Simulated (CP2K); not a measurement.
**CH9NSi2 ((H3Si)2NMe) at AM1**

What is the vertical ionisation energy of CH9NSi2 ((H3Si)2NMe) at AM1? 

The results are computed with CP2K 2026.2.

2 further runs of the same task are left out: 2 set aside as unsound or not needed.

### 1 The molecule

CH9NSi2: 13 atoms, total charge 0, spin state singlet. The coordinates come from a GFN2-xTB relaxation.

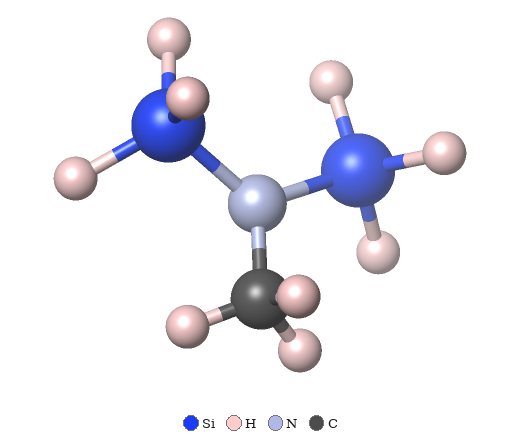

The structure, seen from a chosen angle (silicon blue, hydrogen pink, nitrogen light blue, carbon dark grey).

### 2 A single-point energy at AM1

File molecule.inp:

```
&FORCE_EVAL
   METHOD Quickstep
   &DFT
      CHARGE 0
      MULTIPLICITY 1
      ! Quickstep
      &QS
         METHOD AM1
         EPS_DEFAULT 1.0E-10
         &SE
            &COULOMB
               CUTOFF [angstrom] 50
               RC_RANGE [angstrom] 0
            &END COULOMB
            &EXCHANGE
               CUTOFF [angstrom] 50
               RC_RANGE [angstrom] 0
            &END EXCHANGE
         &END SE
      &END QS
      &POISSON
         PERIODIC NONE
         POISSON_SOLVER ANALYTIC
      &END POISSON
      &SCF
         SCF_GUESS ATOMIC
         EPS_SCF 1.0E-07
         MAX_SCF 50
         &OT ON
            MINIMIZER CG
            PRECONDITIONER FULL_ALL
         &END OT
         &OUTER_SCF
            EPS_SCF 1.0E-07
            MAX_SCF 5
         &END OUTER_SCF
      &END SCF
      &PRINT
         &MOMENTS
            PERIODIC F
            REFERENCE COM
            MAX_MOMENT 1
         &END MOMENTS
         &MO_CUBES
            NLUMO 5
            NHOMO -1
            WRITE_CUBE F
         &END MO_CUBES
         &HIRSHFELD OFF
         &END HIRSHFELD
      &END PRINT
   &END DFT
   ! structure
   &SUBSYS
      ! vacuum box
      &CELL
         ABC [angstrom] 11.4 12.5 12.1
         PERIODIC NONE
      &END CELL
      &COORD
         Si     6.039700     7.738180     6.377380
         H      6.881500     7.914580     7.570150
         H      6.753100     8.147940     5.174910
         H      4.789270     8.481760     6.564210
         N      5.599230     6.073740     6.155520
         C      4.744170     5.511540     7.181290
         Si     6.389920     4.938510     5.107890
         H      7.421870     4.166990     5.817350
         H      6.978990     5.712490     4.022390
         H      5.351670     4.018240     4.633760
         H      4.251090     4.612130     6.813860
         H      3.978130     6.231230     7.471320
         H      5.312270     5.243850     8.077610
      &END COORD
   &END SUBSYS
&END FORCE_EVAL

&GLOBAL
   PROJECT_NAME molecule
   RUN_TYPE ENERGY
   PRINT_LEVEL MEDIUM
&END GLOBAL
```

Run with:

```console
$ OMP_NUM_THREADS=1 cp2k.psmp -i molecule.inp -o molecule.out
```

Output:

```text
CP2K| version string:                                       CP2K version 2026.2
[...]
 GLOBAL| Method name                                                        CP2K
[...]
 GLOBAL| Run type                                                         ENERGY
[...]
                             - Atoms:                                         13
[...]
                             - Spherical basis functions:                     25
[...]
 Number of electrons:                                                         26
[...]
     1 OT CG       0.15E+00    0.0     0.33260128       -17.9100477094 -1.79E+01
[...]
     6 OT CG       0.39E+00    0.0     0.00000006       -23.0437119427 -4.70E-12
  *** SCF run converged in     6 steps ***
  Core-core repulsion energy [eV]:                           1653.53769495408119
  Core Hamiltonian energy [eV]:                              -931.37696383153593
  Two-electron integral energy [eV]:                        -2698.42404454990310
  Electronic energy [eV]:                                   -2280.58898610648748
  Total energy [eV]:                                         -627.05129115240629
  Atomic reference energy [eV]:                               625.84017577002317
  Heat of formation [kcal/mol]:                               -27.92898641820442
[...]
 SE_DIPOLE| Moment [Debye]          0.12073784       0.16059794      -0.31394614
 SE_DIPOLE| Derivative [a.u.]       0.00000000       0.00000000       0.00000000
 *** WARNING in qs_scf_post_se.F:140 :: Printing of MO cube files not ***
 *** implemented for Semi-Empirical method.                           ***
 ENERGY| Total FORCE_EVAL ( QS ) energy [hartree]            -23.043711942688461
[...]
```

It took 0.87 s on 1 thread of Arm Neoverse V1, shared host.

### 3 The doublet cation

File molecule.inp:

```
&GLOBAL
  PROJECT molecule
  RUN_TYPE ENERGY
  PRINT_LEVEL MEDIUM
&END

&FORCE_EVAL
  METHOD QUICKSTEP
  &DFT
    CHARGE 1
    MULTIPLICITY 2
    UNRESTRICTED_KOHN_SHAM T
    &QS
      METHOD AM1
      EPS_DEFAULT 1.0E-10
      &SE
        &COULOMB
          CUTOFF [angstrom] 50
          RC_RANGE [angstrom] 0
        &END
        &EXCHANGE
          CUTOFF [angstrom] 50
          RC_RANGE [angstrom] 0
        &END
      &END
    &END
    &POISSON
      PERIODIC NONE
      POISSON_SOLVER ANALYTIC
    &END
    &SCF
      SCF_GUESS ATOMIC
      EPS_SCF 1.0E-07
      MAX_SCF 80
      &DIAGONALIZATION
        ALGORITHM STANDARD
      &END
      &MIXING
        METHOD DIRECT_P_MIXING
        ALPHA 0.4
      &END
    &END
    &PRINT
      &MOMENTS
        PERIODIC F
        REFERENCE COM
        MAX_MOMENT 1
      &END
      &MO ON
        ENERGIES T
        OCCUPATION_NUMBERS T
        NDIGITS 6
        &EACH
          QS_SCF 0
        &END
        ADD_LAST NUMERIC
      &END
      &HIRSHFELD OFF
      &END
    &END
  &END
  &SUBSYS
    &CELL
      ABC [angstrom] 11.4 12.5 12.1
      PERIODIC NONE
    &END
    &COORD
      Si     6.039700     7.738180     6.377380
      H      6.881500     7.914580     7.570150
      H      6.753100     8.147940     5.174910
      H      4.789270     8.481760     6.564210
      N      5.599230     6.073740     6.155520
      C      4.744170     5.511540     7.181290
      Si     6.389920     4.938510     5.107890
      H      7.421870     4.166990     5.817350
      H      6.978990     5.712490     4.022390
      H      5.351670     4.018240     4.633760
      H      4.251090     4.612130     6.813860
      H      3.978130     6.231230     7.471320
      H      5.312270     5.243850     8.077610
    &END
  &END
&END
```

Run with:

```console
$ OMP_NUM_THREADS=1 cp2k.psmp -i molecule.inp > molecule.out 2>&1
```

Output:

```text
CP2K| version string:                                       CP2K version 2026.2
[...]
 GLOBAL| Method name                                                        CP2K
[...]
 GLOBAL| Run type                                                         ENERGY
[...]
                             - Atoms:                                         13
[...]
                             - Spherical basis functions:                     25
[...]
 Number of electrons:                                                         13
[...]
     1 P_Mix/Diag. 0.40E+00    0.0     0.36209610       -16.3946184405 -1.64E+01
[...]
    24 DIIS/Diag.  0.47E-07    0.0     0.00000004       -22.7279116786 -1.42E-13
  *** SCF run converged in    24 steps ***
  Core-core repulsion energy [eV]:                           1653.53769495408119
  Core Hamiltonian energy [eV]:                              -910.39836247236360
  Two-electron integral energy [eV]:                        -2723.19452285103398
  Electronic energy [eV]:                                   -2271.99562389788071
  Total energy [eV]:                                         -618.45792894379940
  Atomic reference energy [eV]:                               625.84017577002317
  Heat of formation [kcal/mol]:                               170.23866953099497
[...]
 SE_DIPOLE| Moment [Debye]          0.72915555       0.76690380      -1.56457045
 SE_DIPOLE| Derivative [a.u.]       0.00000000       0.00000000       0.00000000
 ENERGY| Total FORCE_EVAL ( QS ) energy [hartree]            -22.727911678581847
[...]
```

It took 0.32 s on 1 thread of Arm Neoverse V1, shared host.

### 4 Outcome

Level: AM1.

```
                                          quantity           value
                     singlet CH9NSi2: total energy    -23.04371 Eh
                    singlet CH9NSi2: dipole moment          0.37 D
                singlet CH9NSi2: heat of formation  -27.9 kcal/mol
                      doublet cation: total energy    -22.72791 Eh
doublet cation: HOMO energy (highest over α and β)       -16.51 eV
                 doublet cation: heat of formation  170.2 kcal/mol
vertical ionisation energy (to the doublet cation)        8.593 eV
```

Removing an electron at fixed nuclei costs 8.59 eV (829 kJ/mol).
